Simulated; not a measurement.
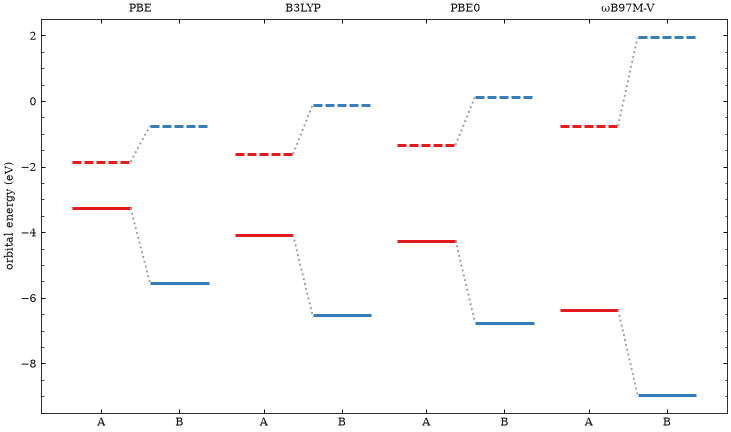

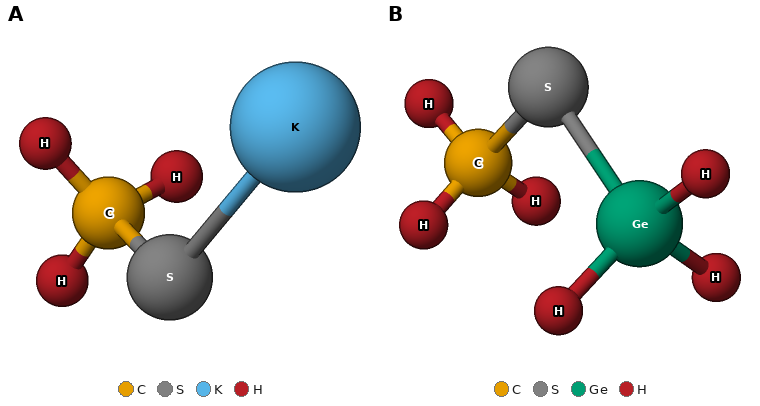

One change: A, CH₃KS (SMILES C[S][K]), becomes B, CH₆GeS (SMILES C[S][GeH3]). K on S is replaced by GeH₃. HOMO (solid) and LUMO (dashed) computed in def2-TZVPP at PBE0-D4/def2-TZVP geometries, both minima by their frequencies, gas phase. Empty levels above zero depend strongly on the basis.

What does the change do to HOMO and LUMO?

Answer. PBE: the HOMO falls by 2.29 eV, the LUMO rises by 1.10 eV, and the separation goes from 1.41 to 4.80 eV. B3LYP: the HOMO falls by 2.46 eV, the LUMO rises by 1.49 eV, and the separation goes from 2.47 to 6.41 eV. PBE0: the HOMO falls by 2.51 eV, the LUMO rises by 1.48 eV, and the separation goes from 2.91 to 6.90 eV. ωB97M-V: the HOMO falls by 2.58 eV, the LUMO rises by 2.70 eV, and the separation goes from 5.62 to 10.90 eV.

Do the functionals agree on the effect?

Answer. They agree on the direction for both levels; the HOMO shift lies between −2.58 and −2.29 eV and the LUMO shift between 1.10 and 2.70 eV, while the separations themselves differ by up to 6.1 eV between functionals.
